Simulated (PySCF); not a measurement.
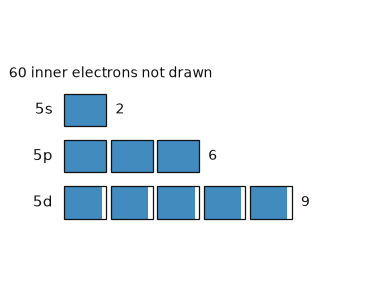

The outer shells of the nominal configuration: a box for each of the 2l + 1 orbitals, shaded by the share of the shell that is filled, with the electron count at the right.

Atomic calculation, with input and output: Pt⁺

Pt⁺, configuration 1s2 2s2 2p6 3s2 3p6 3d10 4s2 4p6 4d10 4f14 5s2 5p6 5d9, multiplicity 2. Computed at this level: unrestricted HF, aug-cc-pVDZ-PP with ECP60, scalar-relativistic core potential (PySCF).

## Input
```python
from pyscf import gto, scf, dft, mp, cc
import basis_set_exchange as bse
txt = bse.get_basis("aug-cc-pVDZ-PP", elements=["Pt"], fmt="nwchem", header=False)
cut = txt.index("\nECP")
mol = gto.M(atom="Pt 0 0 0", charge=1, spin=1, symmetry="D2h",
            basis=gto.basis.parse(txt[:cut]),
            ecp={"Pt": gto.basis.parse_ecp(txt[cut:])})
mf = scf.UHF(mol)
mf.irrep_nelec = {'Ag': (3, 2), 'B1g': (1, 1), 'B2g': (1, 1), 'B3g': (1, 1), 'B1u': (1, 1), 'B2u': (1, 1), 'B3u': (1, 1)}
mf.kernel()
```

The script is an equivalent of what the driver set up; the driver computed the properties (radii, ⟨L²⟩, response) afterwards. It also set what the script leaves out: max_cycle = 50, level_shift = 0.5, guess = atom. It held the occupations shell by shell, which the script's counts by irreducible representation don't always enforce.

The run was one of a batch that the task file lists, launched with:
```bash
OMP_NUM_THREADS=1 python <driver script> TASK.json OUT
```

## Log (extracts)
```
damping factor = 0
level_shift factor = 0.5
DIIS = <class 'pyscf.scf.diis.CDIIS'>
diis_start_cycle = 1
diis_space = 10
diis_damp = 0
SCF conv_tol = 1e-09
SCF conv_tol_grad = None
number electrons alpha = 9  beta = 8
irrep_nelec {'Ag': (3, 2), 'B1g': (1, 1), 'B2g': (1, 1), 'B3g': (1, 1), 'Au': (0, 0), 'B1u': (1, 1), 'B2u': (1, 1), 'B3u': (1, 1)}
alpha HOMO (B1g) = -0.321672312747507  LUMO (Ag) = 0.494959185111364

WARN: HOMO -0.321672312747507 >= LUMO -0.321672312747508

cycle= 1 E= -118.154012037755  delta_E= 0.322  |g|= 0.398  |ddm|= 0.892
alpha HOMO (Ag) = -0.834934123923787  LUMO (Ag) = 0.173033471768305
  HOMO = -0.805456462027  LUMO = 0.173033471768  gap/eV = 26.62607
cycle= 2 E= -118.223091916873  delta_E= -0.0691  |g|= 0.139  |ddm|= 0.285
alpha HOMO (Ag) = -0.732481395850546  LUMO (Ag) = 0.214172945093345
  HOMO = -0.701102581481  LUMO = 0.214172945093  gap/eV = 24.90592
cycle= 3 E= -118.229812856672  delta_E= -0.00672  |g|= 0.0465  |ddm|= 0.141
alpha HOMO (Ag) = -0.71124744182382  LUMO (Ag) = 0.227420290004292
  HOMO = -0.678448246377  LUMO = 0.227420290004  gap/eV = 24.64994
cycle= 4 E= -118.231179761531  delta_E= -0.00137  |g|= 0.0145  |ddm|= 0.0594
alpha HOMO (Ag) = -0.711367814776185  LUMO (Ag) = 0.228054488805864
  HOMO = -0.678260123302  LUMO = 0.228054488806  gap/eV = 24.66208
cycle= 5 E= -118.231543172722  delta_E= -0.000363  |g|= 0.00884  |ddm|= 0.0199
alpha HOMO (Ag) = -0.710860059649107  LUMO (Ag) = 0.228870337726057
  HOMO = -0.677859891613  LUMO = 0.228870337726  gap/eV = 24.67339
cycle= 6 E= -118.231754662162  delta_E= -0.000211  |g|= 0.0061  |ddm|= 0.0154
alpha HOMO (Ag) = -0.71134048287175  LUMO (Ag) = 0.229006606321728
  HOMO = -0.678982349635  LUMO = 0.229006606322  gap/eV = 24.70764
cycle= 7 E= -118.231911260635  delta_E= -0.000157  |g|= 0.0044  |ddm|= 0.016
alpha HOMO (Ag) = -0.711299329380846  LUMO (Ag) = 0.229137298803482
  HOMO = -0.679163060203  LUMO = 0.229137298803  gap/eV = 24.71611
cycle= 8 E= -118.231980777396  delta_E= -6.95e-05  |g|= 0.00347  |ddm|= 0.0101
alpha HOMO (Ag) = -0.711393130776182  LUMO (Ag) = 0.229196829017222
  HOMO = -0.679928889514  LUMO = 0.229196829017  gap/eV = 24.73857
cycle= 9 E= -118.232044837378  delta_E= -6.41e-05  |g|= 0.00281  |ddm|= 0.0119
alpha HOMO (Ag) = -0.71135112321311  LUMO (Ag) = 0.229225315692953
  HOMO = -0.680036535856  LUMO = 0.229225315693  gap/eV = 24.74228
cycle= 10 E= -118.232079365442  delta_E= -3.45e-05  |g|= 0.00244  |ddm|= 0.00792
alpha HOMO (Ag) = -0.711268493315562  LUMO (Ag) = 0.229255691759234
  HOMO = -0.680189930049  LUMO = 0.229255691759  gap/eV = 24.74728
cycle= 11 E= -118.232112179978  delta_E= -3.28e-05  |g|= 0.00233  |ddm|= 0.00784
alpha HOMO (Ag) = -0.711287799525087  LUMO (Ag) = 0.229284188031705
  HOMO = -0.680223102893  LUMO = 0.229284188032  gap/eV = 24.74895
cycle= 12 E= -118.232131474318  delta_E= -1.93e-05  |g|= 0.00226  |ddm|= 0.00491
alpha HOMO (Ag) = -0.711283633004753  LUMO (Ag) = 0.229290808703239
  HOMO = -0.680214485421  LUMO = 0.229290808703  gap/eV = 24.74890
cycle= 13 E= -118.232140256078  delta_E= -8.78e-06  |g|= 0.00228  |ddm|= 0.00249
alpha HOMO (Ag) = -0.71132818230289  LUMO (Ag) = 0.229285577061291
  HOMO = -0.680244133252  LUMO = 0.229285577061  gap/eV = 24.74956
cycle= 14 E= -118.232142350359  delta_E= -2.09e-06  |g|= 0.00232  |ddm|= 0.00112
alpha HOMO (Ag) = -0.711287113982753  LUMO (Ag) = 0.229281081566562
  HOMO = -0.680179145263  LUMO = 0.229281081567  gap/eV = 24.74767
cycle= 15 E= -118.232139572342  delta_E= 2.78e-06  |g|= 0.00237  |ddm|= 0.00112
alpha HOMO (Ag) = -0.711375950599472  LUMO (Ag) = 0.229244569674866
  HOMO = -0.680168694618  LUMO = 0.229244569675  gap/eV = 24.74640
cycle= 16 E= -118.232118599061  delta_E= 2.1e-05  |g|= 0.00257  |ddm|= 0.00667
alpha HOMO (Ag) = -0.711367119228242  LUMO (Ag) = 0.229247095754384
  HOMO = -0.680176045833  LUMO = 0.229247095754  gap/eV = 24.74666
cycle= 17 E= -118.23210907795  delta_E= 9.52e-06  |g|= 0.00241  |ddm|= 0.00337
alpha HOMO (Ag) = -0.711301572059098  LUMO (Ag) = 0.229127546650644
  HOMO = -0.679389742521  LUMO = 0.229127546651  gap/eV = 24.72201
cycle= 18 E= -118.232007315853  delta_E= 0.000102  |g|= 0.00483  |ddm|= 0.0375
alpha HOMO (Ag) = -0.711234495983335  LUMO (Ag) = 0.229040324442724
  HOMO = -0.679469670495  LUMO = 0.229040324443  gap/eV = 24.72182
cycle= 19 E= -118.231971747429  delta_E= 3.56e-05  |g|= 0.00343  |ddm|= 0.0206
alpha HOMO (Ag) = -0.711232708421191  LUMO (Ag) = 0.228966726600408
  HOMO = -0.679381387653  LUMO = 0.2289667266  gap/eV = 24.71741
cycle= 20 E= -118.231955781347  delta_E= 1.6e-05  |g|= 0.00243  |ddm|= 0.0127
alpha HOMO (Ag) = -0.711274709632242  LUMO (Ag) = 0.229048923684537
  HOMO = -0.679425139013  LUMO = 0.229048923685  gap/eV = 24.72084
cycle= 21 E= -118.231937134681  delta_E= 1.86e-05  |g|= 0.00228  |ddm|= 0.0133
alpha HOMO (Ag) = -0.711300358612832  LUMO (Ag) = 0.228964108809192
  HOMO = -0.678850470113  LUMO = 0.228964108809  gap/eV = 24.70289
cycle= 22 E= -118.231932067684  delta_E= 5.07e-06  |g|= 0.00156  |ddm|= 0.0052
alpha HOMO (B1g) = -0.711268827343761  LUMO (Ag) = 0.229097499889505
  HOMO = -0.679273254395  LUMO = 0.22909749989  gap/eV = 24.71803
cycle= 23 E= -118.231907775766  delta_E= 2.43e-05  |g|= 0.00228  |ddm|= 0.0158
alpha HOMO (B1g) = -0.711312223032486  LUMO (Ag) = 0.228981953440221
  HOMO = -0.679398252739  LUMO = 0.22898195344  gap/eV = 24.71828
cycle= 24 E= -118.231890354007  delta_E= 1.74e-05  |g|= 0.00217  |ddm|= 0.0147
alpha HOMO (B1g) = -0.71132726349252  LUMO (Ag) = 0.228972655910376
  HOMO = -0.679222754405  LUMO = 0.22897265591  gap/eV = 24.71326
cycle= 25 E= -118.231881230697  delta_E= 9.12e-06  |g|= 0.00172  |ddm|= 0.0108
alpha HOMO (B1g) = -0.711381618338264  LUMO (Ag) = 0.228982028982611
  HOMO = -0.679369733005  LUMO = 0.228982028983  gap/eV = 24.71751
cycle= 26 E= -118.23187515753  delta_E= 6.07e-06  |g|= 0.00146  |ddm|= 0.00935
alpha HOMO (B1g) = -0.711373058964664  LUMO (Ag) = 0.228975346178525
  HOMO = -0.679388597013  LUMO = 0.228975346179  gap/eV = 24.71784
cycle= 27 E= -118.231871484884  delta_E= 3.67e-06  |g|= 0.00125  |ddm|= 0.0081
alpha HOMO (Ag) = -0.711380584128133  LUMO (Ag) = 0.228970729199871
  HOMO = -0.679385214676  LUMO = 0.2289707292  gap/eV = 24.71762
cycle= 28 E= -118.23186930466  delta_E= 2.18e-06  |g|= 0.00108  |ddm|= 0.00727
alpha HOMO (Ag) = -0.711391305298017  LUMO (Ag) = 0.228922695913155
  HOMO = -0.678819335183  LUMO = 0.228922695913  gap/eV = 24.70092
cycle= 29 E= -118.231868809626  delta_E= 4.95e-07  |g|= 0.000847  |ddm|= 0.00534
alpha HOMO (Ag) = -0.711373498120691  LUMO (Ag) = 0.228907404464231
  HOMO = -0.678707446916  LUMO = 0.228907404464  gap/eV = 24.69746
cycle= 30 E= -118.23186905828  delta_E= -2.49e-07  |g|= 0.000461  |ddm|= 0.00202
alpha HOMO (B1g) = -0.711343673062325  LUMO (Ag) = 0.228988636126754
  HOMO = -0.679369550403  LUMO = 0.228988636127  gap/eV = 24.71769
cycle= 31 E= -118.23186892378  delta_E= 1.35e-07  |g|= 0.000428  |ddm|= 0.00292
alpha HOMO (B1g) = -0.71135442200931  LUMO (Ag) = 0.228955359948587
  HOMO = -0.67938352445  LUMO = 0.228955359949  gap/eV = 24.71716
cycle= 32 E= -118.231868968818  delta_E= -4.5e-08  |g|= 0.000248  |ddm|= 0.00146
alpha HOMO (B1g) = -0.711352371537193  LUMO (Ag) = 0.228953590758695
  HOMO = -0.679382481023  LUMO = 0.228953590759  gap/eV = 24.71708
cycle= 33 E= -118.231868992215  delta_E= -2.34e-08  |g|= 0.00015  |ddm|= 0.000841
alpha HOMO (Ag) = -0.711354586862034  LUMO (Ag) = 0.228954633614025
  HOMO = -0.679382587409  LUMO = 0.228954633614  gap/eV = 24.71711
cycle= 34 E= -118.231868998205  delta_E= -5.99e-09  |g|= 0.000112  |ddm|= 0.000715
alpha HOMO (Ag) = -0.711356600631311  LUMO (Ag) = 0.228954679245262
  HOMO = -0.679384350671  LUMO = 0.228954679245  gap/eV = 24.71716
cycle= 35 E= -118.231869006551  delta_E= -8.35e-09  |g|= 7.16e-05  |ddm|= 0.00044
alpha HOMO (Ag) = -0.711355475382192  LUMO (Ag) = 0.228954212296773
  HOMO = -0.67938354579  LUMO = 0.228954212297  gap/eV = 24.71713
cycle= 36 E= -118.23186901163  delta_E= -5.08e-09  |g|= 3.82e-05  |ddm|= 0.000218
alpha HOMO (Ag) = -0.711357722674582  LUMO (Ag) = 0.228954379917004
  HOMO = -0.67938415323  LUMO = 0.228954379917  gap/eV = 24.71715
cycle= 37 E= -118.231869014081  delta_E= -2.45e-09  |g|= 2.16e-05  |ddm|= 0.000122
alpha HOMO (B1g) = -0.711357148441122  LUMO (Ag) = 0.228954980663381
  HOMO = -0.679383886664  LUMO = 0.228954980663  gap/eV = 24.71716
cycle= 38 E= -118.231869015046  delta_E= -9.65e-10  |g|= 1.11e-05  |ddm|= 6e-05
converged SCF energy = -118.231869015046  <S^2> = 0.75171853  2S+1 = 2.0017178
```

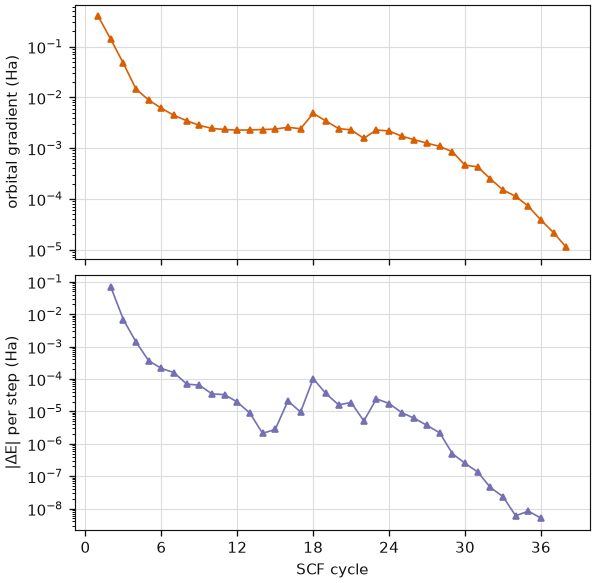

Convergence: orbital gradient and change of the energy from step to step (the smallest changes aren't drawn) against the SCF cycle. The residual lingers near 2.3 × 10⁻³ from about step 7 to 27 before it falls again. It goes from 0.40 to 1.1×10⁻⁵ in 38 steps.

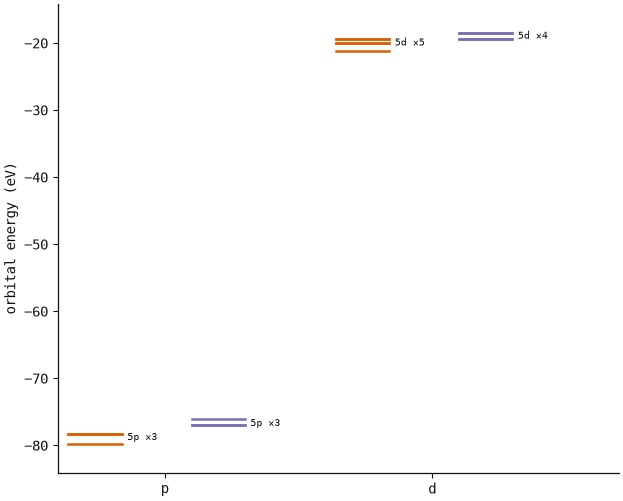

Orbital energies of the mean field, from the top down to −79.8 eV, by angular momentum, α spin at the left of each column and β at the right; ×n counts the orbitals under one label. The highest filled orbital is 5d β at −18.5 eV, the lowest empty one s α at 6.23 eV.

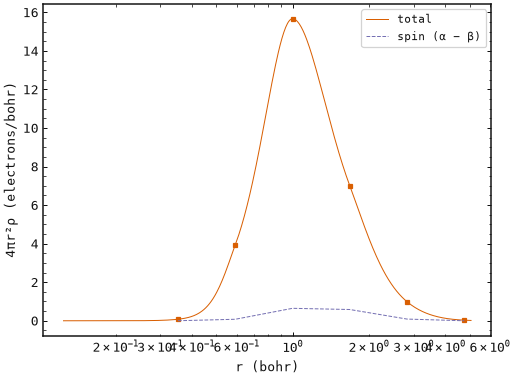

Spherically averaged radial density 4πr²ρ of the mean field (valence electrons alone, under a core potential) and its spin part; markers are the stored points, which are sparse, and the line is a monotone interpolation between them. The largest stored value is 15.7 electrons/bohr at r = 1.0 bohr. Root-mean-square radii of the shells: 5s 1.04, 5p 1.20, 5d 1.78 bohr.

## Key numbers

- outcome: converged
- total energy (valence electrons, under a core potential): −118.231869 hartree
- ⟨S²⟩: 0.752
- ⟨L²⟩: 6.07
- SCF iterations: 38
- hardware: 1 thread of Arm Neoverse V1, 23 GiB of memory available, shared host
- wall time: 0.95 s

## Remarks

To bear in mind: level shift left on, which raises the virtual orbital energies.
